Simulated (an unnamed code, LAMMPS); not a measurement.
# Ionic liquid triethylsulfonium TFSI- with water at 300 K (120 atoms): cost and accuracy of settings, part 3 of 4

Aim: see how far forces, energy, pressure and gap of ionic liquid triethylsulfonium TFSI- with water at 300 K (120 atoms) move when the settings change, and what each change costs. A setting counts as converged where the r.m.s. difference of forces stays under 1 % of the r.m.s. force.

unnamed code; Kohn-Sham DFT, PBE+D4, PAW (set soft_2), plane waves.

The cell: 24 C, 9 S, 51 H, 3 N, 15 O and 18 F. The network of contacts between molecules at the start is that of the classical potential that made the cell. The density was typed from a rule of thumb and may lie off the real one at this temperature. Only the Γ point is sampled in the main run, in a cell whose shortest periodic width is 11 Å.

So far. Step 8 (Functional RPBE+D4): Forces differ from the reference by 90 meV/Å r.m.s., 9.0 % of their size; the pressure by +0.60 GPa and the gap by +0.006 eV. Step 9 (Own harder PAW set (1050 eV)): Forces differ from the reference by 9.2 meV/Å r.m.s., 0.92 % of their size. It took 86 s and 14 cycles; the reference's time can't be set against it, since the two runs asked for unlike analyses.

## 10. Cutoff 500 eV

A higher cutoff tests whether the basis of the reference is converged. It goes from 420 to 500 eV.

This step: Kohn-Sham DFT, PBE+D4, PAW (set soft_2), plane waves (unnamed code).

input.yaml reads:

```yaml
crystal:
  lattice:
    - [11.27934, 0.0, 0.0]
    - [0.0, 11.27934, 0.0]
    - [0.0, 0.0, 11.27934]
  atoms:
    [... the 120 atom lines of step 3 ...]
kpoints:
  mp_grid: { grid: [1, 1, 1] }
hamiltonian:
  xc: pbe
  dispersion: d4
scf:
  occupations: { method: fixed }
output:
  forces: true
  stress: true
  populations: intrinsic
  dos:
    method: { smearing: { sigma: 0.1 } }
    de: 0.1
    projected: { site_lists: { C: [C], F: [F], H: [H], "N": ["N"], O: [O] } }
  eigenvalues: true
basis:
  ecutwfc: "500 eV"
```

Launch:

```console
$ dft run input.yaml --threads 4 --pin off --max-ram 8192MiB --backend cpu --events-out ev --progress --plain --runs-dir out
```

Numbers of over 12 decimals in the logs are rounded to 6 here.

What it wrote:

```text
[...]
Crystal: 120 atoms, lattice volume = 1434.997 Å³
Basis set: ecut = 500 eV, 36377 PW (Γ), exchange–correlation on 180×180×180 points (8 copies of the dense FFT grid, shifted against one another)
Bands: 336, of which v1, the nominal top of the filled ones, is band 216 counted from 1 (215 counted from 0)
Symmetry: 1 space group operations
[...]
k-points: 1
[...]
SCF iter   1: F=—  HF=-39151.185636 eV  |F-HF|=—  |Δ(HF+E_count)|=         —  Δρ=6.29e-3  dr2=8.65e-1  ethr=1.77e-3  ⟨swp⟩=4.0  Hψ=1249  notcnv=0  defer=116
[...]
SCF iter  10: F=—  HF=-39150.885143 eV  |F-HF|=—  |Δ(HF+E_count)|=   8.88e-8  Δρ=3.90e-6  dr2=2.07e-7  ethr=2.73e-10  ⟨swp⟩=2.0  Hψ=415  notcnv=0  defer=114
SCF iter  11: F=-39150.885143 eV  HF=-39150.885143 eV  |F-HF|=5.10e-9  |Δ(HF+E_count)|=   2.60e-9  Δρ=1.28e-6  dr2=2.63e-8  ethr=2.31e-11  ⟨swp⟩=16.0  Hψ=2280  notcnv=0
SCF 1 converged in 11 iterations: F = -39150.885143 eV  dr2 = 2.63e-8
[...]
SCF converged after 11 iterations
Free energy (F): -39150.885143 eV
[...]
Internal energy: -39150.885143 eV  (E = F + TS)
E sigma→0 (E₀):  -39150.885143 eV
Fermi energy:    0.542482 eV
[...]
Σ components = -39150.885143   (vs F -39150.885143, Δ=0.00e0)
--- Forces (eV/Å), atoms counted from 1 ---
  atom   1  C     -0.43426220     0.15706443     1.36989394
  atom   2  C      1.11210072    -0.10546816     0.42919710
  atom   3  S     -1.94184766    -1.64246142    -0.36952494
  atom   4  C      2.04624067    -0.43272510    -1.82911508
[...]
atom 120  H     -0.20923667     0.94653778    -0.07772037
  max |Σ_I F_I| component: 7.26e-5 eV/Å
--- Stress (GPa, compression-positive) ---
        2.253185       0.151130       0.314866
        0.151130       0.546540      -0.056433
        0.314866      -0.056433       2.323330
  P = ⅓ Tr σ = 1.7077 GPa (17.077 kbar)
--- Band table (eV) ---
[...]
--- intrinsic populations: 120 sites ---
  site symbol       q [e]
     0      C      4.5180
     1      C      4.4169
     2      S      5.2669
[...]
119      H      0.6134
  spilling = 0.000000 (of n_electrons = 432.000000)
```

Wall time 26 s (4 threads of Arm Neoverse V2, shared host); peak memory 2.2 GiB; 100 s of CPU time.

Forces differ from the reference by 3.9 meV/Å r.m.s., 0.39 % of their size, within a tolerance of 1 %; the energy by -3.0 meV/atom.

## 11. Functional r2SCAN+D4 (500 eV)

The meta-GGA r2SCAN uses the kinetic energy density as well as the density and its gradient. Besides, the parameters of the dispersion term change with the functional and the cutoff goes from 420 to 500 eV.

This step: Kohn-Sham DFT, r2SCAN+D4, PAW (set soft_2), plane waves (unnamed code).

input.yaml, the sections that differ from step 10:

```yaml
hamiltonian:
  xc: r2scan
  dispersion: d4
output:
  forces: true
  stress: true
  populations: true
  dos:
    method: { smearing: { sigma: 0.15 } }
    de: 0.1
    projected: { site_lists: { C: [C], F: [F], H: [H], "N": ["N"], O: [O] } }
  eigenvalues: true
# crystal, kpoints, scf: as in step 10
# basis: removed
```

What it wrote:

```text
[...]
Crystal: 120 atoms, lattice volume = 1434.997 Å³
Basis set: ecut = 500 eV, 36377 PW (Γ), exchange–correlation on 360×360×360 points (64 copies of the dense FFT grid, shifted against one another)
Bands: 336, of which v1, the nominal top of the filled ones, is band 216 counted from 1 (215 counted from 0)
Symmetry: 1 space group operations
[...]
k-points: 1
[...]
SCF iter   1: F=—  HF=-39247.619919 eV  |F-HF|=—  |Δ(HF+E_count)|=         —  Δρ=1.04e-2  dr2=1.81e0  dr2_τ=9.01e0  ethr=1.77e-3  ⟨swp⟩=5.0  Hψ=1318  notcnv=0  defer=118
[...]
SCF iter  10: F=—  HF=-39246.596358 eV  |F-HF|=—  |Δ(HF+E_count)|=   2.45e-6  Δρ=3.86e-6  dr2=2.30e-7  dr2_τ=2.59e-8  ethr=2.02e-10  ⟨swp⟩=2.0  Hψ=436  notcnv=0  defer=114
SCF iter  11: F=-39246.596359 eV  HF=-39246.596359 eV  |F-HF|=1.19e-7  |Δ(HF+E_count)|=   5.32e-7  Δρ=1.05e-6  dr2=2.39e-8  dr2_τ=1.97e-9  ethr=2.31e-11  ⟨swp⟩=17.0  Hψ=2377  notcnv=0
SCF 1 converged in 11 iterations: F = -39246.596359 eV  dr2 = 2.39e-8
[...]
SCF converged after 11 iterations
Free energy (F): -39246.596359 eV
[...]
Internal energy: -39246.596359 eV  (E = F + TS)
E sigma→0 (E₀):  -39246.596359 eV
Fermi energy:    0.120810 eV
[...]
Σ components = -39246.596359   (vs F -39246.596359, Δ=0.00e0)
--- Forces (eV/Å), atoms counted from 1 ---
  atom   1  C     -0.34047061     0.14979767     1.50761327
  atom   2  C      1.06814256    -0.28765878     0.42856190
  atom   3  S     -2.17443619    -1.81545634    -0.35113291
  atom   4  C      2.15449849    -0.33989901    -2.01582492
[...]
atom 120  H     -0.21330290     1.39942959    -0.15333614
  max |Σ_I F_I| component: 1.07e-4 eV/Å
--- Stress (GPa, compression-positive) ---
        0.186070       0.360250       0.440510
        0.360250      -1.804884       0.091454
        0.440509       0.091454      -0.019595
  P = ⅓ Tr σ = -0.5461 GPa (-5.461 kbar)
--- Band table (eV) ---
[...]
--- Löwdin populations: 120 sites ---
  site symbol       q [e]
     0      C      4.4390
     1      C      4.3399
     2      S      5.2264
[...]
119      H      0.5965
  spilling = 0.015393 (of n_electrons = 432.000000)
```

Elapsed: 59 s, on 4 threads; peak memory 4.1 GiB.

Forces differ from the reference by 248 meV/Å r.m.s., 25 % of their size; the pressure by -2.3 GPa and the gap by +0.52 eV. It took 59 s and 11 cycles; the reference's time can't be set against it, since the two runs asked for unlike analyses.

## 12. Other settings

Changed here: scf.eigensolver.kind = "davidson" and scf.occupations.method = "tetrahedron_uncorrected".

This step: Kohn-Sham DFT, PBE+D4, PAW (set soft_2), plane waves (unnamed code).

input.yaml, the sections that differ from step 11:

```yaml
hamiltonian:
  xc: pbe
  dispersion: d4
scf:
  occupations: { method: tetrahedron_uncorrected }
  eigensolver: { kind: davidson }
output:
  forces: true
  stress: true
  populations: true
  dos:
    method: { smearing: { sigma: 0.1 } }
    de: 0.1
    projected: { site_lists: { C: [C], F: [F], H: [H], "N": ["N"], O: [O] } }
  eigenvalues: true
# crystal, kpoints: as in step 11
```

What it wrote:

```text
Warning: scf.occupations.method: one k-point leaves the tetrahedra no width, so the bands are filled by fermi_dirac at 0.0002 eV. In a gap the Fermi level, from which typed energy windows count, stands in the middle, and a product that sums over its own mesh keeps the tetrahedra and counts from the valence top. [...]
[...]
Crystal: 120 atoms, lattice volume = 1434.997 Å³
Basis set: ecut = 420 eV, 28113 PW (Γ), exchange–correlation on 160×160×160 points (8 copies of the dense FFT grid, shifted against one another)
Bands: 336, of which v1, the nominal top of the filled ones, is band 216 counted from 1 (215 counted from 0)
Symmetry: 1 space group operations
[...]
k-points: 1
[...]
SCF iter   1: F=—  HF=-39150.827080 eV  |F-HF|=—  |Δ(HF+E_count)|=         —  Δρ=6.15e-3  dr2=8.54e-1  ethr=1.77e-3  ⟨swp⟩=19.0  Hψ=1867  notcnv=0
[...]
SCF iter  10: F=—  HF=-39150.523483 eV  |F-HF|=—  |Δ(HF+E_count)|=   1.28e-7  Δρ=3.76e-6  dr2=1.96e-7  ethr=1.94e-10  ⟨swp⟩=6.0  Hψ=794  notcnv=0  defer=15
SCF iter  11: F=-39150.523483 eV  HF=-39150.523483 eV  |F-HF|=3.81e-9  |Δ(HF+E_count)|=   7.42e-9  Δρ=1.17e-6  dr2=2.19e-8  ethr=4.54e-11  ⟨swp⟩=6.0  Hψ=757  notcnv=0  defer=11
SCF 1 converged in 11 iterations: F = -39150.523483 eV  dr2 = 2.19e-8
  Residual-converged pass: ⟨swp⟩=3.0  Hψ=557  notcnv=0  max |occ|·‖R‖ = 6.5e-6 eV (tolerance 6.7e-6 eV)  dr2=2.28e-8  dr2_onsite=7.39e-10  max |Δocc| = 0.0e0
[...]
SCF converged after 11 iterations
Free energy (F): -39150.523483 eV
[...]
Internal energy: -39150.523483 eV  (E = F + TS)
E sigma→0 (E₀):  -39150.523483 eV
Fermi energy:    1.840140 eV
[...]
Σ components = -39150.523483   (vs F -39150.523483, Δ=0.00e0)
--- Forces (eV/Å), atoms counted from 1 ---
  atom   1  C     -0.44090237     0.15717249     1.36163216
  atom   2  C      1.11730295    -0.09792853     0.43488713
  atom   3  S     -1.94181266    -1.64278530    -0.36952272
  atom   4  C      2.04476399    -0.44068025    -1.82454490
[...]
atom 120  H     -0.20916340     0.93679904    -0.07650703
  max |Σ_I F_I| component: 6.88e-5 eV/Å
--- Stress (GPa, compression-positive) ---
        2.268218       0.153282       0.313933
        0.153282       0.563336      -0.057659
        0.313933      -0.057658       2.338264
  P = ⅓ Tr σ = 1.7233 GPa (17.233 kbar)
--- Band table (eV) ---
[...]
--- Löwdin populations: 120 sites ---
  site symbol       q [e]
     0      C      4.4453
     1      C      4.3477
     2      S      5.2246
[...]
119      H      0.6044
  spilling = 0.015332 (of n_electrons = 432.000000)
```

Wall time 41 s (4 threads); peak memory 1.8 GiB.

Notices of the run: tetrahedra set aside.

The program set the tetrahedra aside and kept another filling, so they aren't tested. Forces differ from the reference by 0.006 meV/Å r.m.s., 6.0e-4 % of their size. It took 41 s and 11 cycles; the reference's time can't be set against it, since the two runs asked for unlike analyses.

## 13. What each setting buys

Differences are against the plane-wave reference (Kohn-Sham DFT, PBE+D4, PAW (set soft_2), plane waves), whose r.m.s. force component is 0.997 eV/Å. Energies are set beside the reference only for runs with its functional, potentials and electron count. The program adds a Pulay correction for the finite basis to its stress, so pressure follows the cutoff otherwise than in a code without one. Times are for 4 threads of Arm Neoverse V2, shared host. The reference's time includes ELF and grids, which some other runs skip.

```tsv
run	Δ force, r.m.s. (meV/Å)	share of r.m.s. force (%)	Δ energy (meV/atom)	Δ pressure (GPa)	Δ gap (eV)	cycles	time	host memory (GiB)
reference	-	-	-	-	-	11	23 s	1.8
cutoff 300 eV	89.0	8.93	208	0.484	0.0083	11	15 s	1.1
dispersion off	7.41	0.743	-	0.743	0	11	20 s	1.7
k-mesh 2×2×2	1.71	0.172	0.0517	-0.0051	-0.0019	11	3 min	6.1
functional BLYP+D4	135	13.5	-	0.565	0.0629	16	35 s	1.8
functional RPBE+D4	89.9	9.02	-	0.595	0.006	11	21 s	1.7
own harder PAW set (1050 eV)	9.18	0.921	-	0.0042	-4.0e-4	14	86 s	6.2
cutoff 500 eV	3.91	0.392	-3.01	-0.0156	-1.0e-4	11	26 s	2.2
functional r2SCAN+D4 (500 eV)	248	24.8	-	-2.27	0.519	11	59 s	4.1
scf.eigensolver.kind = "davidson" and scf.occupations.method = "tetrahedron_uncorrected"	0.006	6.0e-4	0	0	0	11	41 s	1.8
```

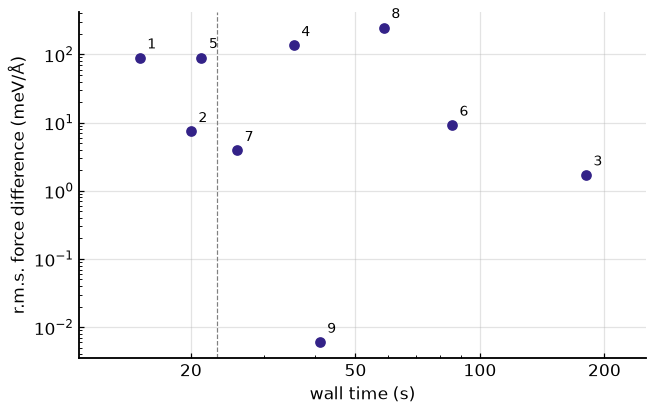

Force difference from the reference against wall time; the dashed line marks the reference's time. Points: 1 cutoff 300 eV; 2 dispersion off; 3 k-mesh 2×2×2; 4 functional BLYP+D4; 5 functional RPBE+D4; 6 own harder PAW set (1050 eV); 7 cutoff 500 eV; 8 functional r2SCAN+D4 (500 eV); 9 scf.eigensolver.kind = "davidson" and scf.occupations.method = "tetrahedron_uncorrected".

## 14. The reference in detail

With the settings judged, the reference run is read for its physics.

Neighbours are counted within 1.34 Å (H-C), 1.21 Å (H-O), 1.85 Å (C-C), 1.62 Å (C-F), 2.21 Å (C-S), 1.88 Å (O-S), 2.02 Å (S-N).

Length of the force by element and coordination:

```tsv
element	coordination	atoms	mean length of the force (eV/Å)	spread	least	most
C	all	24	2.05	1.06	0.722	4.99
F	all	18	1.13	0.443	0.583	1.88
H	all	51	1.06	0.621	0.344	2.65
N	all	3	1.73	0.252	1.53	2.08
O	all	15	1.06	0.469	0.319	2.01
O	1	12	1.19	0.419	0.397	2.01
O	2	3	0.506	0.134	0.319	0.626
S	all	9	3.19	0.802	2.12	4.64
S	3	3	2.61	0.153	2.45	2.82
S	4	6	3.47	0.842	2.12	4.64
```

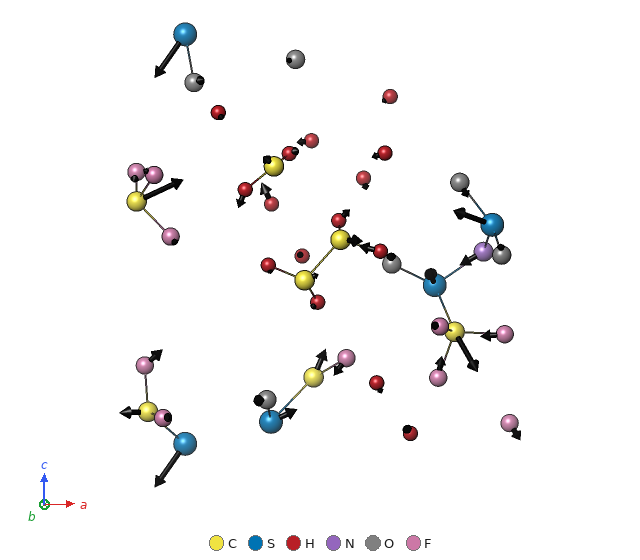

Forces as arrows; the longest in the cell is 4.99 eV/Å. Drawn is a slice 4 Å thick, seen along the normal of the ac plane. Bonds to atoms that aren't drawn are left out.

Intrinsic-atomic-orbital charges by element and coordination:

```tsv
element	coordination	atoms	mean charge (e)	spread	least	most
C	all	24	-0.215	0.448	-0.547	0.567
F	all	18	-0.268	0.0153	-0.299	-0.242
H	all	51	0.222	0.0602	0.16	0.387
N	all	3	-1.04	0.0111	-1.06	-1.03
O	all	15	-0.882	0.0414	-0.934	-0.781
O	1	12	-0.897	0.0245	-0.934	-0.850
O	2	3	-0.821	0.0381	-0.872	-0.781
S	all	9	1.67	0.665	0.717	2.17
S	3	3	0.728	0.0077	0.717	0.733
S	4	6	2.14	0.0174	2.12	2.17
```

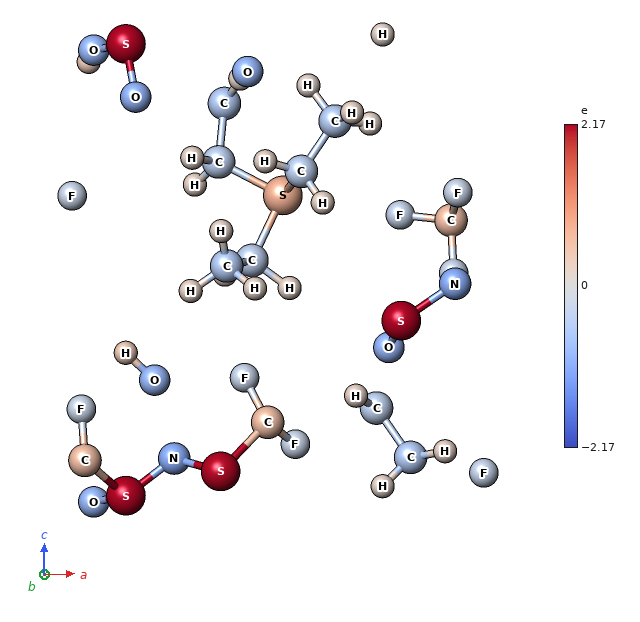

Atoms coloured by intrinsic-atomic-orbital charge. Drawn is a slice 4 Å thick, seen along the normal of the ac plane. Bonds to atoms that aren't drawn are left out.

States in the cell by windows of 1 eV, zero at the Fermi level; the larger projections on atomic orbitals stand beside the total:

```tsv
from (eV)	to (eV)	total	F p	C p	O p	H s	C s
-14	-13	11.7	1.3	1.5	0.1	1.4	3.4
-13	-12	2.9	1.0	0.2	0.0	0.0	0.6
-12	-11	13.1	2.4	1.6	0.1	2.3	3.3
-11	-10	15.2	2.5	3.3	0.3	2.7	3.1
-10	-9	24.1	13.6	4.7	0.4	0.6	0.6
-9	-8	10.5	4.7	2.1	1.0	0.4	0.0
-8	-7	27.1	1.1	10.6	4.2	4.3	0.4
-7	-6	36.2	11.2	8.9	6.1	4.0	0.1
-6	-5	48.9	24.9	7.8	6.9	3.5	0.1
-5	-4	57.1	24.0	15.9	4.5	7.5	0.1
-4	-3	35.6	5.4	10.3	7.6	6.9	0.1
-3	-2	28.5	2.2	1.0	19.6	0.1	0.5
-2	-1	18.6	0.9	0.5	14.0	0.1	0.3
-1	0	8.1	0.1	0.0	6.9	0.0	0.0
0	1	1.0	0.0	0.0	0.9	0.0	0.0
1	2	0.0	0.0	0.0	0.0	0.0	0.0
2	3	7.7	0.0	2.2	0.0	0.5	1.0
3	4	4.3	0.0	1.2	0.0	0.2	0.6
4	5	18.0	0.9	3.5	1.6	2.7	1.2
```

With fixed occupations the program's Fermi level is the highest filled level; weight inside the gap is the broadening of levels at its edges.

Between -26 and -14 eV lie 80 more states.

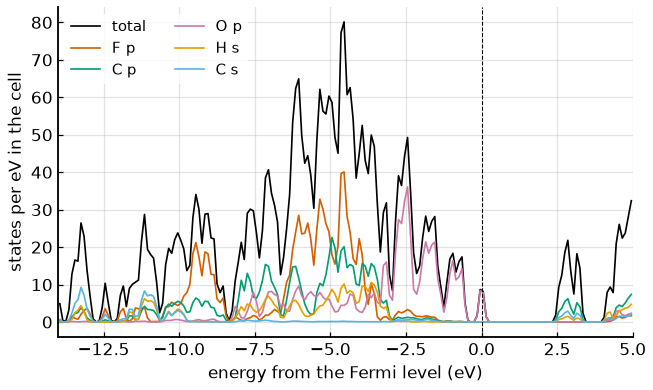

Total and projected density of states, with the broadening of the input.

Not all projections were asked for or kept, so they needn't add up to the total.

The levels nearest the highest filled one (over half full), pooled over k-points and spins:

```tsv
level less the highest filled one (eV)	occupation
-1.11	2
-0.989	2
-0.893	2
-0.716	2
-0.650	2
0	2
2.60	0
2.76	0
2.83	0
2.92	0
3.17	0
3.21	0
```

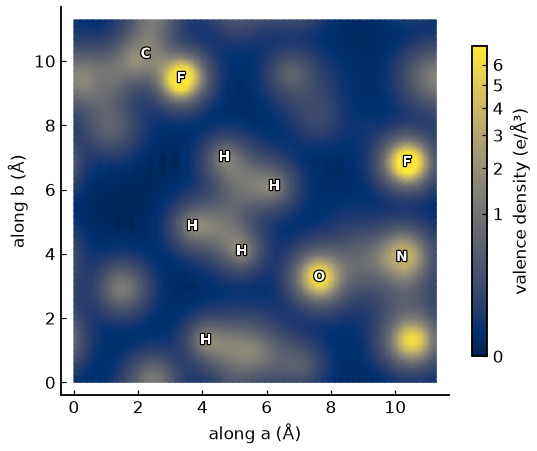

Valence density in the ab plane at fractional z = 0.473, with atoms of H and N and O and F and C within 0.2 Å of it. It is the smooth field of the valence electrons, not physical close to the nuclei. The colour scale is stretched toward low values.

[end of part 3 of 4]

[Logs are printed without paths, hosts, clocks, repeated set-up lines and the standing remarks that a program may print on its own settings, such as how far it seeks lower states.]

[Hosts, paths, dates, database ids (printed as entryN), source tags and the programs' standing remarks are cut or masked in the printed files.]
